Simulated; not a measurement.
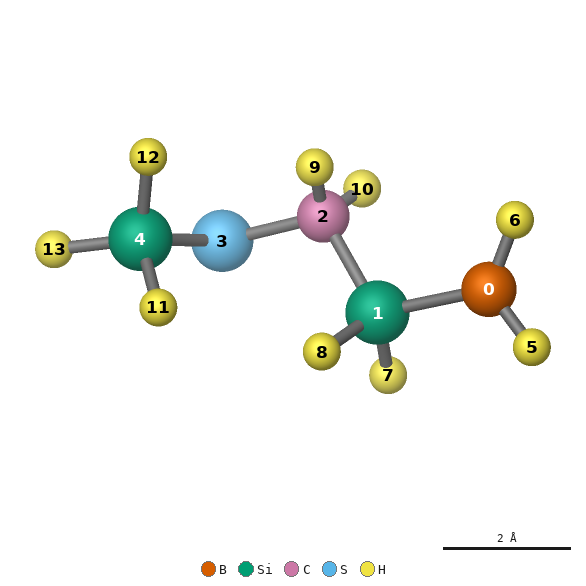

The structure as it stands in the input. Atoms are numbered from 0, in the order of the input.

Input file:

```yaml
crystal:
  periodic: [false, false, false]
  atoms:
    - {symbol: B, position_ang: [-1.516896, 2.196961, 1.297064]}
    - {symbol: Si, position_ang: [-1.207212, 0.545416, 0.192799]}
    - {symbol: C, position_ang: [0.085390, -0.638451, 0.891332]}
    - {symbol: S, position_ang: [0.329877, -2.119862, -0.151224]}
    - {symbol: Si, position_ang: [1.742318, -1.386907, -1.559922]}
    - {symbol: H, position_ang: [-2.407926, 2.940954, 1.006764]}
    - {symbol: H, position_ang: [-0.836525, 2.501738, 2.233072]}
    - {symbol: H, position_ang: [-2.481969, -0.205077, 0.014166]}
    - {symbol: H, position_ang: [-0.762437, 1.006629, -1.155987]}
    - {symbol: H, position_ang: [1.042709, -0.140256, 1.064995]}
    - {symbol: H, position_ang: [-0.246762, -1.016346, 1.861622]}
    - {symbol: H, position_ang: [1.191548, -0.319310, -2.434835]}
    - {symbol: H, position_ang: [2.927996, -0.833859, -0.850236]}
    - {symbol: H, position_ang: [2.127086, -2.560731, -2.380911]}
basis:
  gaussian: {orbitals: def2-SVP}
hamiltonian: {xc: {name: PBE}, dispersion: d3bj}
md: {timestep: 0.5 fs, n_steps: 20, ensemble: nve, temperature: 1500, initial_velocities: maxwell_boltzmann, seed: 289}
```

Command:

```sh
dft run in.yaml --threads 4 --pin off --events-out ev --progress --plain --max-ram 10444MiB
```

Output (its end):

```
mean field -28422.93267569 eV, -1044.5235100759 hartree, gradient 2.6e-5 eV, S^2 0.000000; 1 other end points of the search recorded, 0 dependent functions left out
the calculation of the forces begins
reference -28422.93272021 eV, -1044.5235117119 hartree; 32, 32 occupied and 95, 95 virtual orbitals, 1431 factors
md step    20: t =    10.00 fs  T =   864.3 K  F+E_penalty+E_count = -28423.30147077 eV  E_kin = 1.340562 eV  conserved = -28421.96090904 eV  (29 SCF iters, 3 dispersion substeps)
Total energy: -28423.30151529 eV, -1044.5370646810 hartree
Atom 0 at    -1.502045     2.167181     1.198903 Å, force     1.298327     1.673140     1.234860 eV/Å
Atom 1 at    -1.238679     0.546634     0.282768 Å, force     0.406710    -1.831904    -1.888042 eV/Å
Atom 2 at     0.139121    -0.607664     0.934249 Å, force    -0.596144     0.652717     0.208778 eV/Å
Atom 3 at     0.296015    -2.154946    -0.229772 Å, force    -0.146713     1.510483     1.679958 eV/Å
Atom 4 at     1.771170    -1.376719    -1.539910 Å, force     1.294200     1.196570     0.339756 eV/Å
Atom 5 at    -2.250775     2.862997     0.639142 Å, force    -1.129436     0.857953    -0.343060 eV/Å
Atom 6 at    -0.797171     2.717560     2.058202 Å, force    -0.429457    -0.390124    -0.129379 eV/Å
Atom 7 at    -2.537825    -0.238535     0.334545 Å, force     0.040920     0.090733    -0.258865 eV/Å
Atom 8 at    -0.905785     1.013117    -1.257008 Å, force    -0.365190    -0.483589     1.416662 eV/Å
Atom 9 at     1.020888     0.087495     1.026054 Å, force     0.195139    -0.863237    -0.421818 eV/Å
Atom 10 at    -0.145314    -0.755813     2.030822 Å, force     0.248376    -0.790325    -0.980676 eV/Å
Atom 11 at     1.555383    -0.251087    -2.534929 Å, force    -0.624199    -0.363459    -0.102406 eV/Å
Atom 12 at     2.974688    -0.605431    -0.812220 Å, force    -0.762992    -1.124441    -0.210753 eV/Å
Atom 13 at     1.989987    -2.705976    -2.150685 Å, force     0.570457    -0.134517    -0.545013 eV/Å
Dipole moment:     0.018248     0.175962     0.154371 e Å
```

Self-consistency was reached.

The calculation behind this (14 atoms in its input) needed 27 s on 4 threads of Arm Neoverse V2. The host was shared with other jobs. The program was a development build.
